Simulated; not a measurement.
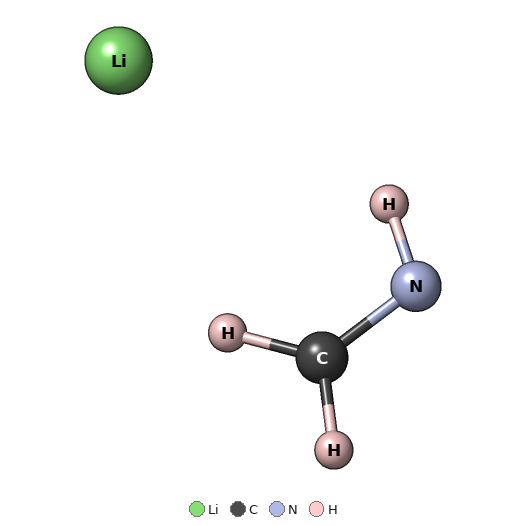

Charge −1, singlet. The geometry was computed by an optimisation with PBE0-D4/def2-TZVPD. No frequency run is at hand to confirm it as a minimum.

Question: Give the formula.

Answer: CH₃LiN⁻, 6 atoms: 1 carbon, 3 hydrogen, 1 lithium and 1 nitrogen. Judged by distances it falls into 2 fragments: Li, CH3N.

Question: Give the symmetry (Schoenflies symbol).

Answer: Cs.

Question: How many bonds of each kind are drawn?

Answer: 2 C–H, 1 N–H, 1 C–N. Sticks follow a distance rule.

The PBE0-D4/def2-TZVPD run behind this (6 atoms in its input) needed 51 s on 2 threads of Arm Neoverse V2. The host was shared, and the program was a development build.
